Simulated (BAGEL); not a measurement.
**HF/STO-3G (density fitting with qzvpp-jkfit) run of HNCO (isocyanic acid)**

What is the energy change on altering one bond length of HNCO (isocyanic acid) at HF/STO-3G (density fitting with qzvpp-jkfit)? 

Program for the calculation: BAGEL 1.2.2.

18 further runs of the same task are left out: 1 that didn't finish, 17 set aside as unsound or not needed.

### 1 The system as given

The species is HNCO (4 atoms), meant as a singlet with charge 0. SMILES: `N=C=O`. The shape is that of a PBE0-D4/def2-TZVP optimisation.

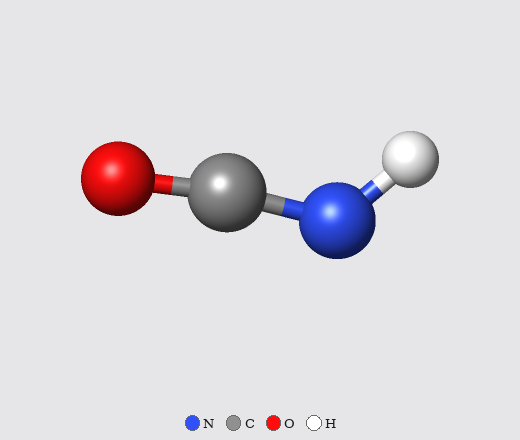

Viewed from a chosen angle; nitrogen blue, carbon grey, oxygen red, hydrogen white.

### 2 A single-point energy at HF/STO-3G (density fitting with qzvpp-jkfit)

calc.json reads:

```json
{ "bagel" : [

{
  "title" : "molecule",
  "basis" : "sto-3g",
  "df_basis" : "qzvpp-jkfit",
  "angstrom" : true,
  "geometry" : [
    { "atom" : "N", "xyz" : [    0.505000,   -0.390800,   -0.422600 ] },
    { "atom" : "C", "xyz" : [   -0.462300,    0.160800,    0.046400 ] },
    { "atom" : "O", "xyz" : [   -1.461800,    0.645200,    0.383400 ] },
    { "atom" : "H", "xyz" : [    1.419000,   -0.415200,   -0.007200 ] }
  ]
},
{
  "title" : "hf"
},
{
  "title" : "print",
  "file" : "orbitals.molden",
  "orbitals" : true
}

]}
```

Command:

```
BAGEL_NUM_THREADS=1 BAGEL calc.json > calc.out
```

Standard output:

```text
* using 1 threads per process

  ===============================================================
  ===============================================================

  *** Geometry ***

  { "atom" : "N", "xyz" : [      0.954312,     -0.738505,     -0.798598 ] },
  { "atom" : "C", "xyz" : [     -0.873620,      0.303868,      0.087683 ] },
  { "atom" : "O", "xyz" : [     -2.762402,      1.219251,      0.724521 ] },
  { "atom" : "H", "xyz" : [      2.681521,     -0.784614,     -0.013606 ] },

  Number of auxiliary basis functions:      247

  Since a DF basis is specified, we compute 2- and 3-index integrals:
    o Being stored without compression. Storage requirement is 0.001 GB

  Number of basis functions:       16
  Number of electrons      :       22

    * METHOD: MOLECULE                             0.06

  *** RHF ***

  === Nuclear Repulsion ===
    59.4805940694

      * DIIS with orbital gradients will be used.

  === RHF iteration (sto-3g) ===
      0       -165.40705119          0.03809096           0.00
      1       -165.47442590          0.02090987           0.00
      2       -165.49778111          0.00263410           0.00
      3       -165.49832028          0.00117122           0.00
      4       -165.49850075          0.00038518           0.00
      5       -165.49855306          0.00013474           0.00
      6       -165.49855999          0.00003643           0.00
      7       -165.49856035          0.00000622           0.00
      8       -165.49856036          0.00000227           0.00
      9       -165.49856036          0.00000104           0.00
     10       -165.49856036          0.00000061           0.00
     11       -165.49856036          0.00000014           0.00
     12       -165.49856036          0.00000005           0.00
     13       -165.49856036          0.00000003           0.00
     14       -165.49856036          0.00000001           0.00
    * SCF iteration converged.

    * Permanent dipole moment:
           (   -0.599689,    -0.038609,    -0.366797) a.u.

    * METHOD: HF                                   0.09

    * METHOD: PRINT                                0.00

  ===============================================================
```

Run time: 0.42 s. Hardware: 1 thread of Intel Xeon Platinum 8259CL at 2.50GHz (Skylake/Cascade Lake), shared host.

### 3 The distorted shape, same level

job.json reads:

```json
{ "bagel": [

{
  "title": "molecule",
  "basis": "sto-3g",
  "df_basis": "qzvpp-jkfit",
  "angstrom": true,
  "geometry": [
    { "atom": "N", "xyz": [   -0.591815,   -0.361520,   -0.921087 ] },
    { "atom": "C", "xyz": [   -1.559115,    0.190080,   -0.452087 ] },
    { "atom": "O", "xyz": [   -2.558615,    0.674480,   -0.115087 ] },
    { "atom": "H", "xyz": [    1.419000,   -0.415200,   -0.007200 ] }
  ]
},
{
  "title": "hf"
},
{
  "title": "print",
  "file": "orbitals.molden",
  "orbitals": true
}

]}
```

Command:

```
BAGEL_NUM_THREADS=1 BAGEL job.json > job.out
```

Standard output:

```text
* using 1 threads per process

  ===============================================================
  ===============================================================

  *** Geometry ***

  { "atom" : "N", "xyz" : [     -1.118368,     -0.683174,     -1.740602 ] },
  { "atom" : "C", "xyz" : [     -2.946300,      0.359199,     -0.854321 ] },
  { "atom" : "O", "xyz" : [     -4.835082,      1.274582,     -0.217483 ] },
  { "atom" : "H", "xyz" : [      2.681521,     -0.784614,     -0.013606 ] },

  Number of auxiliary basis functions:      247

  Since a DF basis is specified, we compute 2- and 3-index integrals:
    o Being stored without compression. Storage requirement is 0.001 GB

  Number of basis functions:       16
  Number of electrons      :       22

    * METHOD: MOLECULE                             0.07

  *** RHF ***

  === Nuclear Repulsion ===
    56.5473647324

      * DIIS with orbital gradients will be used.

  === RHF iteration (sto-3g) ===
      0       -165.04216783          0.04469399           0.00
      1       -165.11333473          0.03406081           0.00
      2       -165.20717639          0.00386534           0.00
      3       -165.20906566          0.00153346           0.00
      4       -165.20935400          0.00031418           0.00
      5       -165.20937743          0.00016565           0.00
      6       -165.20938538          0.00006068           0.00
      7       -165.20938607          0.00004254           0.00
      8       -165.20938628          0.00000937           0.00
      9       -165.20938629          0.00000329           0.00
     10       -165.20938629          0.00000127           0.00
     11       -165.20938629          0.00000078           0.00
     12       -165.20938629          0.00000022           0.00
     13       -165.20938629          0.00000007           0.00
     14       -165.20938629          0.00000004           0.00
     15       -165.20938629          0.00000001           0.00
     16       -165.20938629          0.00000001           0.00
    * SCF iteration converged.

    * Permanent dipole moment:
           (   -0.756525,    -0.042949,    -0.452837) a.u.

    * METHOD: HF                                   0.13

    * METHOD: PRINT                                0.00

  ===============================================================
```

It took 0.48 s on 1 thread of Intel Xeon Platinum 8259CL at 2.50GHz (Skylake/Cascade Lake), shared host.

### 4 Summary of results

At HF/STO-3G (density fitting with qzvpp-jkfit):

| quantity | value |
| --- | --- |
| first shape: total energy | -165.49856 Eh |
| first shape: dipole moment | 1.79 D |
| first shape: HOMO energy | -9.16 eV |
| first shape: LUMO energy | 8.03 eV |
| first shape: HOMO–LUMO gap | 17.19 eV |
| distorted shape: total energy | -165.20939 Eh |
| distorted shape: dipole moment | 2.24 D |
| distorted shape: HOMO energy | -7.20 eV |
| distorted shape: LUMO energy | 0.54 eV |
| distorted shape: HOMO–LUMO gap | 7.74 eV |
| energy change with the N1–H4 bond stretched from 1.004 to 2.209 Å | 7.869 eV |

One bond (distorted shape) is far stretched, which a spin-restricted single reference describes badly; a broken-symmetry solution may lie lower. With the N1–H4 bond stretched from 1.004 to 2.209 Å the energy rises by 7.87 eV (759 kJ/mol). The first shape isn't relaxed at this level, so the change isn't measured from a minimum. A restricted reference can't describe the breaking bond well at this length. The minimal basis adds a large error of its own.
